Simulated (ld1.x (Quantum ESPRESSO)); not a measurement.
# Pseudopotential generation, with input and output: Fr

Francium (Fr, Z = 87), core [Rn], reference valence 6d0 7s0.5 7p0.5, valence charge 1. Level asked for: PAW potential, revPBE, fully relativistic, made with ld1.x (Quantum ESPRESSO) 7.5.

**What the run reported**

- outcome: ended with an error
- hardware: 1 CPU thread, shared host

**What went wrong**

The generator stopped with the message “new_paw_hamiltonian: negative rho”. In words: the spherical valence density built from the smooth waves and the augmentation charge turned negative at some radius.

**The input**
```
 &input
   title='Fr', zed=87., rel=2, dft='REVPBE', iswitch=3,
   config='[Rn] 6d0 7s0.5 7p0.5', rel_dist='average',
   nld=5, rlderiv=5.05, eminld=-2.0, emaxld=5.0, deld=0.02
 /
 &inputp
   pseudotype=3, lpaw=.true., tm=.true., lloc=-1, rcloc=2.90,
   nlcc=.false.,
   which_augfun='PSQ', rmatch_augfun_nc=.true.,
   file_pseudopw='Fr.UPF', file_wfcaegen='ae.wfc', file_wfcncgen='nc.wfc', file_beta='beta', file_chi='chi', file_wfcusgen='us.wfc'
 /
6
7S  1  0   0.50   0.00  2.50  3.40  0.0
7S  1  0   0.00   1.20  2.50  3.40  0.0
7P  2  1   0.50   0.00  3.25  4.10  0.0
7P  2  1   0.00   5.15  3.25  4.10  0.0
6D  3  2   0.00   0.00  4.00  4.65  0.0
6D  3  2   0.00   0.80  4.00  4.65  0.0
 &test
   configts(1)='6d0 7s0.5 7p0.5'
 /
```

Launched with:
```bash
ld1.x < Fr.in > Fr.out
```

**The program's output**
```
     Program LD1 v.7.5
 classical turning point too close to mesh           7           1           1
 classical turning point too close to mesh           7           1          -2
     --------------------------- All-electron run ----------------------------

     Fr
     dirac relativistic calculation

     atomic number is 87.00
     dft =REVPBE   lsd =0 sic =0 latt =0  beta=0.20 tr2=1.0E-14
     Exchange-correlation= REVPBE
                           (   1   4   4   4   0   0   0)
     mesh =1287 r(mesh) = 100.39294 a.u. xmin = -7.00 dx = 0.01250
     1 Ry =  13.60569312 eV, c = 137.03599908

     n l j   nl                  e(Ry)          e(Ha)          e(eV)
     Spin orbit split results
     1 0 0.5 1S 1( 2.00)     -7439.1238     -3719.5619   -101214.4349
     2 0 0.5 2S 1( 2.00)     -1359.5092      -679.7546    -18497.0643
     2 1 0.5 2P 1( 2.00)     -1308.1155      -654.0578    -17797.8186
     2 1 1.5 2P 1( 4.00)     -1094.2273      -547.1136    -14887.7208
     3 0 0.5 3S 1( 2.00)      -335.3107      -167.6553     -4562.1341
     3 1 0.5 3P 1( 2.00)      -312.0811      -156.0406     -4246.0803
     3 1 1.5 3P 1( 4.00)      -263.5443      -131.7722     -3585.7032
     4 0 0.5 4S 1( 2.00)       -81.1479       -40.5739     -1104.0728
     4 1 0.5 4P 1( 2.00)       -70.8845       -35.4423      -964.4328
     4 1 1.5 4P 1( 4.00)       -58.6075       -29.3037      -797.3956
     3 2 1.5 3D 1( 4.00)      -226.1732      -113.0866     -3077.2430
     3 2 2.5 3D 1( 6.00)      -216.0643      -108.0321     -2939.7040
     5 0 0.5 5S 1( 2.00)       -16.2781        -8.1390      -221.4743
     5 1 0.5 5P 1( 2.00)       -12.5170        -6.2585      -170.3030
     5 1 1.5 5P 1( 4.00)        -9.8900        -4.9450      -134.5597
     4 2 1.5 4D 1( 4.00)       -42.0934       -21.0467      -572.7094
     4 2 2.5 4D 1( 6.00)       -39.8102       -19.9051      -541.6459
     6 0 0.5 6S 1( 2.00)        -2.1304        -1.0652       -28.9851
     5 2 1.5 5D 1( 4.00)        -4.4791        -2.2395       -60.9406
     5 2 2.5 5D 1( 6.00)        -4.1145        -2.0572       -55.9805
     4 3 2.5 4F 1( 6.00)       -18.2247        -9.1123      -247.9596
     4 3 3.5 4F 1( 8.00)       -17.6648        -8.8324      -240.3418
     6 1 0.5 6P 1( 2.00)        -1.1967        -0.5984       -16.2823
     6 1 1.5 6P 1( 4.00)        -0.8611        -0.4306       -11.7165
     6 2 1.5 6D 1( 0.00)        -0.0471        -0.0236        -0.6414
     6 2 2.5 6D 1( 0.00)        -0.0411        -0.0206        -0.5598
     7 0 0.5 7S 1( 0.50)        -0.1829        -0.0915        -2.4891
     7 1 0.5 7P 1( 0.17)        -0.0804        -0.0402        -1.0935
     7 1 1.5 7P 1( 0.33)        -0.0664        -0.0332        -0.9035
     Averaged results
     1 0     1S 1( 2.00)     -7439.1238     -3719.5619   -101214.4349
     2 0     2S 1( 2.00)     -1359.5092      -679.7546    -18497.0643
     2 1     2P 1( 6.00)     -1165.5234      -582.7617    -15857.7534
     3 0     3S 1( 2.00)      -335.3107      -167.6553     -4562.1341
     3 1     3P 1( 6.00)      -279.7233      -139.8616     -3805.8289
     4 0     4S 1( 2.00)       -81.1479       -40.5739     -1104.0728
     4 1     4P 1( 6.00)       -62.6998       -31.3499      -853.0746
     3 2     3D 1(10.00)      -220.1078      -110.0539     -2994.7196
     5 0     5S 1( 2.00)       -16.2781        -8.1390      -221.4743
     5 1     5P 1( 6.00)       -10.7656        -5.3828      -146.4741
     4 2     4D 1(10.00)       -40.7235       -20.3617      -554.0713
     6 0     6S 1( 2.00)        -2.1304        -1.0652       -28.9851
     5 2     5D 1(10.00)        -4.2603        -2.1302       -57.9646
     4 3     4F 1(14.00)       -17.9048        -8.9524      -243.6066
     6 1     6P 1( 6.00)        -0.9730        -0.4865       -13.2384
     6 2     6D 1( 0.00)        -0.0435        -0.0218        -0.5925
     7 0     7S 1( 0.50)        -0.1829        -0.0915        -2.4891
     7 1     7P 1( 0.50)        -0.0711        -0.0355        -0.9668

     final scf error:  7.3E-15 reached in  28 iterations

     Etot =  -48658.393147 Ry,  -24329.196574 Ha, -662031.165023 eV

     Ekin =   58063.714509 Ry,   29031.857254 Ha,  789997.081190 eV
     Encl = -124293.505927 Ry,  -62146.752964 Ha,-1691099.298828 eV
     Eh   =   18438.327343 Ry,    9219.163671 Ha,  250866.223530 eV
     Exc  =    -866.929072 Ry,    -433.464536 Ha,  -11795.170915 eV

     normalization and overlap integrals

     s(1S/1S) =  1.000000  <r> =   0.0148  <r2> =    0.0003  r(max) =   0.0090
     s(2S/2S) =  1.000000  <r> =   0.0614  <r2> =    0.0045  r(max) =   0.0528
     s(2P/2P) =  1.000000  <r> =   0.0501  <r2> =    0.0032  r(max) =   0.0386
     s(2P/2P) =  1.000000  <r> =   0.0597  <r2> =    0.0043  r(max) =   0.0466
     s(3S/3S) =  1.000000  <r> =   0.1598  <r2> =    0.0294  r(max) =   0.1491
     s(3P/3P) =  1.000000  <r> =   0.1506  <r2> =    0.0265  r(max) =   0.1383
     s(3P/3P) =  1.000000  <r> =   0.1679  <r2> =    0.0328  r(max) =   0.1548
     s(4S/4S) =  1.000000  <r> =   0.3499  <r2> =    0.1383  r(max) =   0.3317
     s(4P/4P) =  1.000000  <r> =   0.3495  <r2> =    0.1391  r(max) =   0.3276
     s(4P/4P) =  1.000000  <r> =   0.3849  <r2> =    0.1684  r(max) =   0.3621
     s(3D/3D) =  1.000000  <r> =   0.1453  <r2> =    0.0248  r(max) =   0.1205
     s(3D/3D) =  1.000000  <r> =   0.1505  <r2> =    0.0264  r(max) =   0.1236
     s(5S/5S) =  1.000000  <r> =   0.7506  <r2> =    0.6302  r(max) =   0.7023
     s(5P/5P) =  1.000000  <r> =   0.7894  <r2> =    0.7005  r(max) =   0.7291
     s(5P/5P) =  1.000000  <r> =   0.8719  <r2> =    0.8545  r(max) =   0.8058
     s(4D/4D) =  1.000000  <r> =   0.3850  <r2> =    0.1710  r(max) =   0.3531
     s(4D/4D) =  1.000000  <r> =   0.3960  <r2> =    0.1806  r(max) =   0.3621
     s(6S/6S) =  1.000000  <r> =   1.7666  <r2> =    3.5001  r(max) =   1.5826
     s(5D/5D) =  1.000000  <r> =   1.0167  <r2> =    1.1804  r(max) =   0.8906
     s(5D/5D) =  1.000000  <r> =   1.0495  <r2> =    1.2585  r(max) =   0.9246
     s(4F/4F) =  1.000000  <r> =   0.3944  <r2> =    0.1839  r(max) =   0.3116
     s(4F/4F) =  1.000000  <r> =   0.4002  <r2> =    0.1891  r(max) =   0.3156
     s(6P/6P) =  1.000000  <r> =   2.0511  <r2> =    4.7623  r(max) =   1.7711
     s(6P/6P) =  1.000000  <r> =   2.3383  <r2> =    6.2075  r(max) =   2.0069
     s(6D/6D) =  1.000000  <r> =   6.5605  <r2> =   55.0071  r(max) =   3.7965
     s(6D/6D) =  1.000000  <r> =   7.1681  <r2> =   65.1425  r(max) =   4.4664
     s(7S/7S) =  1.000000  <r> =   5.5445  <r2> =   35.1595  r(max) =   4.5226
     s(7P/7P) =  1.000000  <r> =   7.8355  <r2> =   70.2642  r(max) =   6.6631
     s(7P/7P) =  1.000000  <r> =   8.7387  <r2> =   86.9902  r(max) =   7.3639

     ------------------------ End of All-electron run ------------------------

     --------------------- Generating PAW atomic setup --------------------

      Generating local potential from pseudized AE potential:
      Matching radius rcloc =   2.9000

      Local pseudo, rcloc= 2.884 Estimated cut-off energy=     3.03 Ry

      Computing core charge for PAW:

       r > 4.20 : true rho core
       r < 4.20 : rho core = a sin(br)/r    a=   0.17  b=   0.66

      Integrated core pseudo-charge :   1.26

     Fully relativistic calculation: |psi|^2

     Wfc 7S LC norm =  0.99998228 SC norm =  0.00001701 missing  0.00000071
     Speed at rcutus      0.282 a.u.,  v/c =  0.002058,  (v/c)^2 =  0.00000423

     Wfc 7P LC norm =  0.99999268 SC norm =  0.00000719 missing  0.00000013
     Speed at rcutus      0.163 a.u.,  v/c =  0.001187,  (v/c)^2 =  0.00000141

     Wfc 7P LC norm =  0.99999416 SC norm =  0.00000485 missing  0.00000098
     Speed at rcutus      0.114 a.u.,  v/c =  0.000835,  (v/c)^2 =  0.00000070

     Wfc 6D LC norm =  0.99998547 SC norm =  0.00001435 missing  0.00000017
     Speed at rcutus      0.198 a.u.,  v/c =  0.001447,  (v/c)^2 =  0.00000209

     Wfc 6D LC norm =  0.99998838 SC norm =  0.00001006 missing  0.00000156
     Speed at rcutus      0.191 a.u.,  v/c =  0.001394,  (v/c)^2 =  0.00000194
      Wfc-us  7S rcutus= 3.435  Estimated cut-off energy=    10.00 Ry
      Wfc-us  7S rcutus= 3.435  Estimated cut-off energy=     5.06 Ry
      Wfc-us  7P rcutus= 4.092  Estimated cut-off energy=     9.94 Ry
      Wfc-us  7P rcutus= 4.092  Estimated cut-off energy=     9.67 Ry
      Wfc-us  7P rcutus= 4.092  Estimated cut-off energy=     6.39 Ry
      Wfc-us  7P rcutus= 4.092  Estimated cut-off energy=     5.82 Ry
      Wfc-us  6D rcutus= 4.637  Estimated cut-off energy=     5.19 Ry
      Wfc-us  6D rcutus= 4.637  Estimated cut-off energy=     5.16 Ry
      Wfc-us  6D rcutus= 4.637  Estimated cut-off energy=    10.01 Ry
      Wfc-us  6D rcutus= 4.637  Estimated cut-off energy=     9.89 Ry

     Required augmentation: PSQ   radius:    4.650000
      Problem with multipole  7  2:  9  2 l3=  4     -0.0000269
      Problem with multipole  7  2: 10  2 l3=  4     -0.0000233
      Problem with multipole  8  2:  9  2 l3=  4     -0.0000251
      Problem with multipole  8  2: 10  2 l3=  4     -0.0000218
      Problem with multipole  9  2:  9  2 l3=  4      0.0000236
      Problem with multipole  9  2: 10  2 l3=  4      0.0000213
      Problem with multipole 10  2: 10  2 l3=  4      0.0000197

     Q pseudized with Bessel functions
     Expected ecutrho=      54.4466 due to l1=  0   l2=  2

 %%%%%%%%%%%%%%%%%%%%%%%%%%%%%%%%%%%%%%%%%%%%%%%%%%%%%%%%%%%%%%%%%%%%%%%%%%%%%%
     Error in routine new_paw_hamiltonian (1):
     negative rho
 %%%%%%%%%%%%%%%%%%%%%%%%%%%%%%%%%%%%%%%%%%%%%%%%%%%%%%%%%%%%%%%%%%%%%%%%%%%%%%

     stopping ...
```

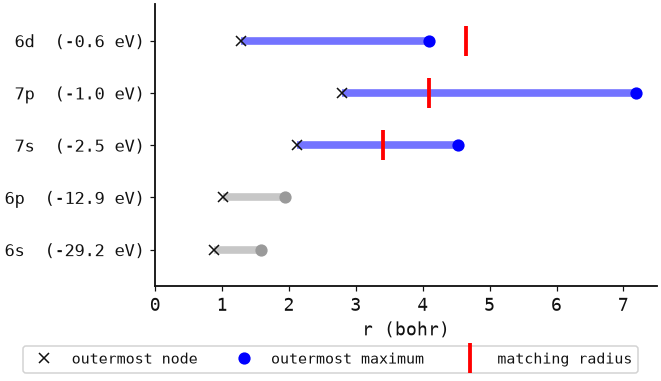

Outer shells of the all-electron reference atom: each bar runs from the outermost node (or the nucleus) to the outermost maximum of u(r); the tick is the radius chosen for the pseudo-wave. Shells without a tick have no pseudo-wave of their own. Levels, nodes and maxima are from ld1.x, scalar-relativistic.

- Radii against the shells: 7s: 3.40 bohr, between node and maximum; 7p: 4.10 bohr, between node and maximum; 6d: 4.65 bohr, outside the maximum.

The run behind this lasted 0.22 s of wall time on one thread (processor not recorded).
